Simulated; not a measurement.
## Run report: TaH2Cl4OF, molecular dynamics (part 1 of 3)

TaH2Cl4OF, computed with RKS BHLYP-D4/def2-SVP.

It belongs to a series of runs on one base structure; here: dynamics from the highest image of the converged band.

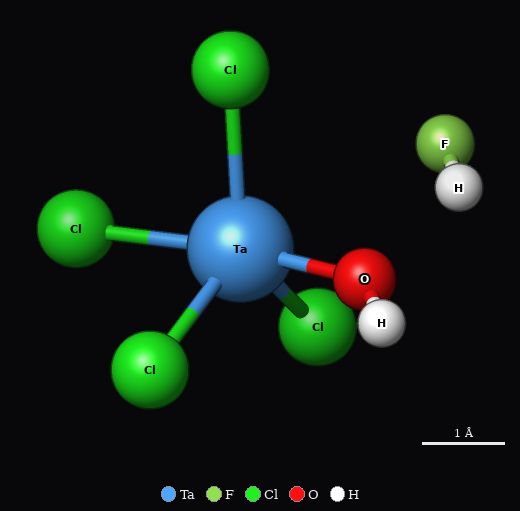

Fig. 1: The starting structure (ball-and-stick view, seen at a tilt). Sticks mark near contacts. Bond lengths as drawn: Cl–Ta 2.30 to 2.34 Å, F–H 0.93 Å, H–O 0.95 Å and O–Ta 1.92 Å.

Input file
```yaml
crystal:
  periodic: [false, false, false]
  atoms:
    - { symbol: Ta, position_ang: [-0.29173, -0.248816, 0.154365] }
    - { symbol: F, position_ang: [2.550939, -0.244479, 0.560338] }
    - { symbol: Cl, position_ang: [0.173664, 0.720518, 2.183164] }
    - { symbol: Cl, position_ang: [0.755125, -0.058737, -1.880337] }
    - { symbol: Cl, position_ang: [-1.66182, 1.564755, -0.389352] }
    - { symbol: Cl, position_ang: [-2.198555, -1.549, 0.130437] }
    - { symbol: O, position_ang: [0.608291, -1.884746, 0.597011] }
    - { symbol: H, position_ang: [0.385572, -2.80207, 0.740936] }
    - { symbol: H, position_ang: [2.299315, -1.125524, 0.693436] }
basis:
  gaussian: { orbitals: def2-SVP }
hamiltonian:
  xc: { name: BHLYP }
  dispersion: d4
md:
  timestep: 0.5
  n_steps: 200
  ensemble: nve
  temperature: 300.0
  initial_velocities: maxwell_boltzmann
  seed: 10434
```

Launched with:
```bash
dft run input.yaml --threads 4 --pin off --max-ram 5120MiB --backend cpu --events-out ev --progress --plain --runs-dir out
```

Log
```
Engine: dft, x86_64-unknown-linux-gnu
Functional definition: BHLYP
  parameter a = 0.5
  exchange = (1 - a)*b88_x + a*exact_x
  correlation = lyp_c
1429 factors; integrals over basis functions are off by at most 2.5e-4 eV
mean field evaluation 1: about -56414.1713 eV, gradient 6.0e1 eV
mean field evaluation 2: about -56385.3212 eV, gradient 1.4e2 eV
mean field evaluation 4: about -56421.6017 eV, gradient 5.1e0 eV
mean field evaluation 8: about -56421.8199 eV, gradient 5.2e-1 eV
mean field evaluation 16: about -56421.8206 eV, gradient 1.9e-4 eV
mean field -56421.82058593 eV, -2073.4636624494 hartree, gradient 6.9e-5 eV, S^2 0.000000; 0 other end points of the search recorded, 0 dependent functions left out
the calculation of the forces begins
reference -56421.82080135 eV, -2073.4636703660 hartree; 50, 50 occupied and 92, 92 virtual orbitals, 1429 factors
md step     0: t =     0.00 fs  T =   300.0 K  F+E_penalty+E_count = -56422.30702350 eV  E_kin = 0.271446 eV  conserved = -56422.03557751 eV  (31 SCF iters)
these checks for a lower state are left out or cut short: starts, cluster_reference, orbital_swaps, neighbouring_geometries, increment
1429 factors; integrals over basis functions are off by at most 2.5e-4 eV
mean field -56421.81857431 eV, -2073.4635885236 hartree, gradient 2.4e-5 eV, S^2 0.000000; 0 other end points of the search recorded, 0 dependent functions left out
the calculation of the forces begins
reference -56421.81878978 eV, -2073.4635964419 hartree; 50, 50 occupied and 92, 92 virtual orbitals, 1429 factors
md step     1: t =     0.50 fs  T =   297.7 K  F+E_penalty+E_count = -56422.30494289 eV  E_kin = 0.269379 eV  conserved = -56422.03556372 eV  (38 SCF iters, 3 dispersion substeps)
[... from here on the SCF iterations and repeated set-up lines of each step are left out, up to the last step ...]
md step     2: t =     1.00 fs  T =   291.5 K  F+E_penalty+E_count = -56422.29921350 eV  E_kin = 0.263748 eV  conserved = -56422.03546540 eV  (38 SCF iters, 3 dispersion substeps)
md step     3: t =     1.50 fs  T =   283.1 K  F+E_penalty+E_count = -56422.29148666 eV  E_kin = 0.256146 eV  conserved = -56422.03534038 eV  (38 SCF iters, 3 dispersion substeps)
md step     4: t =     2.00 fs  T =   274.7 K  F+E_penalty+E_count = -56422.28382232 eV  E_kin = 0.248576 eV  conserved = -56422.03524595 eV  (38 SCF iters, 3 dispersion substeps)
md step     5: t =     2.50 fs  T =   268.1 K  F+E_penalty+E_count = -56422.27777314 eV  E_kin = 0.242554 eV  conserved = -56422.03521901 eV  (37 SCF iters, 3 dispersion substeps)
md step     6: t =     3.00 fs  T =   263.6 K  F+E_penalty+E_count = -56422.27378946 eV  E_kin = 0.238521 eV  conserved = -56422.03526805 eV  (38 SCF iters, 3 dispersion substeps)
md step     7: t =     3.50 fs  T =   260.5 K  F+E_penalty+E_count = -56422.27108286 eV  E_kin = 0.235711 eV  conserved = -56422.03537235 eV  (38 SCF iters, 3 dispersion substeps)
md step     8: t =     4.00 fs  T =   256.9 K  F+E_penalty+E_count = -56422.26795466 eV  E_kin = 0.232466 eV  conserved = -56422.03548912 eV  (38 SCF iters, 3 dispersion substeps)
md step     9: t =     4.50 fs  T =   250.8 K  F+E_penalty+E_count = -56422.26249794 eV  E_kin = 0.226936 eV  conserved = -56422.03556233 eV  (38 SCF iters, 3 dispersion substeps)
md step    10: t =     5.00 fs  T =   240.9 K  F+E_penalty+E_count = -56422.25348605 eV  E_kin = 0.217940 eV  conserved = -56422.03554609 eV  (37 SCF iters, 3 dispersion substeps)
md step    11: t =     5.50 fs  T =   227.3 K  F+E_penalty+E_count = -56422.24108742 eV  E_kin = 0.205654 eV  conserved = -56422.03543313 eV  (37 SCF iters, 3 dispersion substeps)
md step    12: t =     6.00 fs  T =   211.9 K  F+E_penalty+E_count = -56422.22696443 eV  E_kin = 0.191692 eV  conserved = -56422.03527282 eV  (38 SCF iters, 3 dispersion substeps)
md step    13: t =     6.50 fs  T =   197.1 K  F+E_penalty+E_count = -56422.21350956 eV  E_kin = 0.178357 eV  conserved = -56422.03515243 eV  (37 SCF iters, 3 dispersion substeps)
md step    14: t =     7.00 fs  T =   185.0 K  F+E_penalty+E_count = -56422.20253030 eV  E_kin = 0.167391 eV  conserved = -56422.03513952 eV  (38 SCF iters, 3 dispersion substeps)
md step    15: t =     7.50 fs  T =   175.7 K  F+E_penalty+E_count = -56422.19423689 eV  E_kin = 0.159007 eV  conserved = -56422.03523027 eV  (37 SCF iters, 3 dispersion substeps)
md step    16: t =     8.00 fs  T =   167.9 K  F+E_penalty+E_count = -56422.18728619 eV  E_kin = 0.151933 eV  conserved = -56422.03535351 eV  (33 SCF iters, 3 dispersion substeps)
md step    17: t =     8.50 fs  T =   159.6 K  F+E_penalty+E_count = -56422.17982831 eV  E_kin = 0.144402 eV  conserved = -56422.03542669 eV  (38 SCF iters, 3 dispersion substeps)
md step    18: t =     9.00 fs  T =   149.6 K  F+E_penalty+E_count = -56422.17074816 eV  E_kin = 0.135338 eV  conserved = -56422.03540993 eV  (38 SCF iters, 3 dispersion substeps)
md step    19: t =     9.50 fs  T =   138.1 K  F+E_penalty+E_count = -56422.16029251 eV  E_kin = 0.124973 eV  conserved = -56422.03531935 eV  (37 SCF iters, 3 dispersion substeps)
md step    20: t =    10.00 fs  T =   126.7 K  F+E_penalty+E_count = -56422.14985329 eV  E_kin = 0.114649 eV  conserved = -56422.03520427 eV  (37 SCF iters, 3 dispersion substeps)
md step    21: t =    10.50 fs  T =   117.3 K  F+E_penalty+E_count = -56422.14121566 eV  E_kin = 0.106097 eV  conserved = -56422.03511832 eV  (38 SCF iters, 3 dispersion substeps)
md step    22: t =    11.00 fs  T =   111.2 K  F+E_penalty+E_count = -56422.13572371 eV  E_kin = 0.100627 eV  conserved = -56422.03509704 eV  (38 SCF iters, 3 dispersion substeps)
md step    23: t =    11.50 fs  T =   108.9 K  F+E_penalty+E_count = -56422.13370854 eV  E_kin = 0.098559 eV  conserved = -56422.03514985 eV  (37 SCF iters, 3 dispersion substeps)
md step    24: t =    12.00 fs  T =   109.5 K  F+E_penalty+E_count = -56422.13434156 eV  E_kin = 0.099085 eV  conserved = -56422.03525682 eV  (37 SCF iters, 3 dispersion substeps)
md step    25: t =    12.50 fs  T =   111.2 K  F+E_penalty+E_count = -56422.13595932 eV  E_kin = 0.100587 eV  conserved = -56422.03537211 eV  (38 SCF iters, 3 dispersion substeps)
md step    26: t =    13.00 fs  T =   112.0 K  F+E_penalty+E_count = -56422.13679275 eV  E_kin = 0.101355 eV  conserved = -56422.03543787 eV  (38 SCF iters, 3 dispersion substeps)
md step    27: t =    13.50 fs  T =   111.0 K  F+E_penalty+E_count = -56422.13586799 eV  E_kin = 0.100457 eV  conserved = -56422.03541075 eV  (38 SCF iters, 3 dispersion substeps)
md step    28: t =    14.00 fs  T =   108.7 K  F+E_penalty+E_count = -56422.13364646 eV  E_kin = 0.098351 eV  conserved = -56422.03529565 eV  (38 SCF iters, 3 dispersion substeps)
md step    29: t =    14.50 fs  T =   106.9 K  F+E_penalty+E_count = -56422.13190525 eV  E_kin = 0.096745 eV  conserved = -56422.03516011 eV  (38 SCF iters, 3 dispersion substeps)
md step    30: t =    15.00 fs  T =   107.9 K  F+E_penalty+E_count = -56422.13269390 eV  E_kin = 0.097595 eV  conserved = -56422.03509878 eV  (38 SCF iters, 3 dispersion substeps)
md step    31: t =    15.50 fs  T =   112.5 K  F+E_penalty+E_count = -56422.13691983 eV  E_kin = 0.101757 eV  conserved = -56422.03516309 eV  (37 SCF iters, 3 dispersion substeps)
md step    32: t =    16.00 fs  T =   119.7 K  F+E_penalty+E_count = -56422.14359829 eV  E_kin = 0.108281 eV  conserved = -56422.03531683 eV  (37 SCF iters, 3 dispersion substeps)
md step    33: t =    16.50 fs  T =   127.0 K  F+E_penalty+E_count = -56422.15040114 eV  E_kin = 0.114937 eV  conserved = -56422.03546444 eV  (37 SCF iters, 3 dispersion substeps)
md step    34: t =    17.00 fs  T =   132.1 K  F+E_penalty+E_count = -56422.15509161 eV  E_kin = 0.119569 eV  conserved = -56422.03552305 eV  (32 SCF iters, 3 dispersion substeps)
md step    35: t =    17.50 fs  T =   134.1 K  F+E_penalty+E_count = -56422.15678836 eV  E_kin = 0.121316 eV  conserved = -56422.03547203 eV  (38 SCF iters, 3 dispersion substeps)
md step    36: t =    18.00 fs  T =   133.7 K  F+E_penalty+E_count = -56422.15630503 eV  E_kin = 0.120955 eV  conserved = -56422.03535039 eV  (38 SCF iters, 3 dispersion substeps)
md step    37: t =    18.50 fs  T =   133.0 K  F+E_penalty+E_count = -56422.15556676 eV  E_kin = 0.120343 eV  conserved = -56422.03522331 eV  (37 SCF iters, 3 dispersion substeps)
md step    38: t =    19.00 fs  T =   134.2 K  F+E_penalty+E_count = -56422.15659069 eV  E_kin = 0.121442 eV  conserved = -56422.03514918 eV  (38 SCF iters, 3 dispersion substeps)
md step    39: t =    19.50 fs  T =   138.6 K  F+E_penalty+E_count = -56422.16055194 eV  E_kin = 0.125392 eV  conserved = -56422.03515979 eV  (38 SCF iters, 3 dispersion substeps)
md step    40: t =    20.00 fs  T =   145.9 K  F+E_penalty+E_count = -56422.16727006 eV  E_kin = 0.132018 eV  conserved = -56422.03525171 eV  (38 SCF iters, 3 dispersion substeps)
md step    41: t =    20.50 fs  T =   154.6 K  F+E_penalty+E_count = -56422.17526474 eV  E_kin = 0.139879 eV  conserved = -56422.03538587 eV  (37 SCF iters, 3 dispersion substeps)
md step    42: t =    21.00 fs  T =   162.3 K  F+E_penalty+E_count = -56422.18238462 eV  E_kin = 0.146888 eV  conserved = -56422.03549676 eV  (38 SCF iters, 3 dispersion substeps)
md step    43: t =    21.50 fs  T =   167.2 K  F+E_penalty+E_count = -56422.18684143 eV  E_kin = 0.151323 eV  conserved = -56422.03551820 eV  (38 SCF iters, 3 dispersion substeps)
md step    44: t =    22.00 fs  T =   168.9 K  F+E_penalty+E_count = -56422.18822807 eV  E_kin = 0.152804 eV  conserved = -56422.03542368 eV  (37 SCF iters, 3 dispersion substeps)
md step    45: t =    22.50 fs  T =   168.7 K  F+E_penalty+E_count = -56422.18789633 eV  E_kin = 0.152635 eV  conserved = -56422.03526092 eV  (38 SCF iters, 3 dispersion substeps)
md step    46: t =    23.00 fs  T =   169.2 K  F+E_penalty+E_count = -56422.18822037 eV  E_kin = 0.153084 eV  conserved = -56422.03513662 eV  (38 SCF iters, 3 dispersion substeps)
md step    47: t =    23.50 fs  T =   172.3 K  F+E_penalty+E_count = -56422.19100809 eV  E_kin = 0.155866 eV  conserved = -56422.03514199 eV  (37 SCF iters, 3 dispersion substeps)
md step    48: t =    24.00 fs  T =   177.8 K  F+E_penalty+E_count = -56422.19616735 eV  E_kin = 0.160892 eV  conserved = -56422.03527551 eV  (38 SCF iters, 3 dispersion substeps)
md step    49: t =    24.50 fs  T =   183.8 K  F+E_penalty+E_count = -56422.20173471 eV  E_kin = 0.166292 eV  conserved = -56422.03544276 eV  (36 SCF iters, 3 dispersion substeps)
md step    50: t =    25.00 fs  T =   187.6 K  F+E_penalty+E_count = -56422.20526597 eV  E_kin = 0.169732 eV  conserved = -56422.03553439 eV  (36 SCF iters, 3 dispersion substeps)
md step    51: t =    25.50 fs  T =   187.8 K  F+E_penalty+E_count = -56422.20546469 eV  E_kin = 0.169962 eV  conserved = -56422.03550304 eV  (36 SCF iters, 3 dispersion substeps)
md step    52: t =    26.00 fs  T =   185.2 K  F+E_penalty+E_count = -56422.20290893 eV  E_kin = 0.167530 eV  conserved = -56422.03537922 eV  (32 SCF iters, 3 dispersion substeps)
md step    53: t =    26.50 fs  T =   181.7 K  F+E_penalty+E_count = -56422.19960096 eV  E_kin = 0.164364 eV  conserved = -56422.03523658 eV  (37 SCF iters, 3 dispersion substeps)
md step    54: t =    27.00 fs  T =   179.8 K  F+E_penalty+E_count = -56422.19783027 eV  E_kin = 0.162683 eV  conserved = -56422.03514692 eV  (38 SCF iters, 3 dispersion substeps)
md step    55: t =    27.50 fs  T =   181.1 K  F+E_penalty+E_count = -56422.19903156 eV  E_kin = 0.163879 eV  conserved = -56422.03515242 eV  (38 SCF iters, 3 dispersion substeps)
md step    56: t =    28.00 fs  T =   185.5 K  F+E_penalty+E_count = -56422.20311193 eV  E_kin = 0.167860 eV  conserved = -56422.03525204 eV  (37 SCF iters, 3 dispersion substeps)
md step    57: t =    28.50 fs  T =   191.3 K  F+E_penalty+E_count = -56422.20846911 eV  E_kin = 0.173068 eV  conserved = -56422.03540125 eV  (38 SCF iters, 3 dispersion substeps)
md step    58: t =    29.00 fs  T =   195.8 K  F+E_penalty+E_count = -56422.21270825 eV  E_kin = 0.177183 eV  conserved = -56422.03552510 eV  (37 SCF iters, 3 dispersion substeps)
md step    59: t =    29.50 fs  T =   197.0 K  F+E_penalty+E_count = -56422.21386060 eV  E_kin = 0.178292 eV  conserved = -56422.03556878 eV  (38 SCF iters, 3 dispersion substeps)
md step    60: t =    30.00 fs  T =   194.5 K  F+E_penalty+E_count = -56422.21146926 eV  E_kin = 0.176008 eV  conserved = -56422.03546077 eV  (38 SCF iters, 3 dispersion substeps)
md step    61: t =    30.50 fs  T =   189.9 K  F+E_penalty+E_count = -56422.20712461 eV  E_kin = 0.171845 eV  conserved = -56422.03527962 eV  (38 SCF iters, 3 dispersion substeps)
md step    62: t =    31.00 fs  T =   186.1 K  F+E_penalty+E_count = -56422.20349674 eV  E_kin = 0.168350 eV  conserved = -56422.03514664 eV  (38 SCF iters, 3 dispersion substeps)
md step    63: t =    31.50 fs  T =   185.0 K  F+E_penalty+E_count = -56422.20254548 eV  E_kin = 0.167386 eV  conserved = -56422.03515900 eV  (36 SCF iters, 3 dispersion substeps)
md step    64: t =    32.00 fs  T =   186.5 K  F+E_penalty+E_count = -56422.20408848 eV  E_kin = 0.168782 eV  conserved = -56422.03530623 eV  (37 SCF iters, 3 dispersion substeps)
md step    65: t =    32.50 fs  T =   188.4 K  F+E_penalty+E_count = -56422.20595258 eV  E_kin = 0.170474 eV  conserved = -56422.03547879 eV  (36 SCF iters, 3 dispersion substeps)
md step    66: t =    33.00 fs  T =   187.9 K  F+E_penalty+E_count = -56422.20557994 eV  E_kin = 0.170018 eV  conserved = -56422.03556192 eV  (36 SCF iters, 3 dispersion substeps)
md step    67: t =    33.50 fs  T =   183.7 K  F+E_penalty+E_count = -56422.20175472 eV  E_kin = 0.166240 eV  conserved = -56422.03551454 eV  (36 SCF iters, 3 dispersion substeps)
md step    68: t =    34.00 fs  T =   176.7 K  F+E_penalty+E_count = -56422.19525311 eV  E_kin = 0.159876 eV  conserved = -56422.03537753 eV  (36 SCF iters, 3 dispersion substeps)
md step    69: t =    34.50 fs  T =   169.1 K  F+E_penalty+E_count = -56422.18823817 eV  E_kin = 0.153006 eV  conserved = -56422.03523236 eV  (36 SCF iters, 3 dispersion substeps)
md step    70: t =    35.00 fs  T =   163.4 K  F+E_penalty+E_count = -56422.18300597 eV  E_kin = 0.147853 eV  conserved = -56422.03515250 eV  (33 SCF iters, 3 dispersion substeps)
md step    71: t =    35.50 fs  T =   161.0 K  F+E_penalty+E_count = -56422.18082092 eV  E_kin = 0.145645 eV  conserved = -56422.03517551 eV  (36 SCF iters, 3 dispersion substeps)
md step    72: t =    36.00 fs  T =   161.4 K  F+E_penalty+E_count = -56422.18131524 eV  E_kin = 0.146023 eV  conserved = -56422.03529198 eV  (37 SCF iters, 3 dispersion substeps)
md step    73: t =    36.50 fs  T =   162.7 K  F+E_penalty+E_count = -56422.18264628 eV  E_kin = 0.147199 eV  conserved = -56422.03544726 eV  (38 SCF iters, 3 dispersion substeps)
md step    74: t =    37.00 fs  T =   162.3 K  F+E_penalty+E_count = -56422.18237613 eV  E_kin = 0.146818 eV  conserved = -56422.03555805 eV  (38 SCF iters, 3 dispersion substeps)
md step    75: t =    37.50 fs  T =   158.3 K  F+E_penalty+E_count = -56422.17878098 eV  E_kin = 0.143231 eV  conserved = -56422.03555033 eV  (38 SCF iters, 3 dispersion substeps)
md step    76: t =    38.00 fs  T =   150.9 K  F+E_penalty+E_count = -56422.17197400 eV  E_kin = 0.136562 eV  conserved = -56422.03541228 eV  (38 SCF iters, 3 dispersion substeps)
md step    77: t =    38.50 fs  T =   142.4 K  F+E_penalty+E_count = -56422.16404833 eV  E_kin = 0.128825 eV  conserved = -56422.03522349 eV  (37 SCF iters, 3 dispersion substeps)
md step    78: t =    39.00 fs  T =   135.6 K  F+E_penalty+E_count = -56422.15784576 eV  E_kin = 0.122732 eV  conserved = -56422.03511424 eV  (37 SCF iters, 3 dispersion substeps)
md step    79: t =    39.50 fs  T =   132.4 K  F+E_penalty+E_count = -56422.15500328 eV  E_kin = 0.119839 eV  conserved = -56422.03516446 eV  (37 SCF iters, 3 dispersion substeps)
md step    80: t =    40.00 fs  T =   132.0 K  F+E_penalty+E_count = -56422.15477133 eV  E_kin = 0.119438 eV  conserved = -56422.03533297 eV  (37 SCF iters, 3 dispersion substeps)
md step    81: t =    40.50 fs  T =   131.7 K  F+E_penalty+E_count = -56422.15461537 eV  E_kin = 0.119120 eV  conserved = -56422.03549539 eV  (38 SCF iters, 3 dispersion substeps)
md step    82: t =    41.00 fs  T =   128.8 K  F+E_penalty+E_count = -56422.15206423 eV  E_kin = 0.116517 eV  conserved = -56422.03554709 eV  (38 SCF iters, 3 dispersion substeps)
md step    83: t =    41.50 fs  T =   122.5 K  F+E_penalty+E_count = -56422.14630608 eV  E_kin = 0.110837 eV  conserved = -56422.03546953 eV  (38 SCF iters, 3 dispersion substeps)
md step    84: t =    42.00 fs  T =   114.0 K  F+E_penalty+E_count = -56422.13851442 eV  E_kin = 0.103194 eV  conserved = -56422.03532016 eV  (38 SCF iters, 3 dispersion substeps)
md step    85: t =    42.50 fs  T =   105.9 K  F+E_penalty+E_count = -56422.13099382 eV  E_kin = 0.095810 eV  conserved = -56422.03518405 eV  (38 SCF iters, 3 dispersion substeps)
md step    86: t =    43.00 fs  T =   100.3 K  F+E_penalty+E_count = -56422.12586693 eV  E_kin = 0.090739 eV  conserved = -56422.03512809 eV  (36 SCF iters, 3 dispersion substeps)
md step    87: t =    43.50 fs  T =    98.2 K  F+E_penalty+E_count = -56422.12400983 eV  E_kin = 0.088832 eV  conserved = -56422.03517830 eV  (38 SCF iters, 3 dispersion substeps)
```

Time and hardware: the BHLYP-D4/def2-SVP dynamics run behind this (9 atoms in its input) needed 7.7 min on 4 threads of Intel Xeon Platinum 8581C (Emerald Rapids), with a peak memory of 0.52 GiB. The host was shared, so the time is rough. The program was a development build.
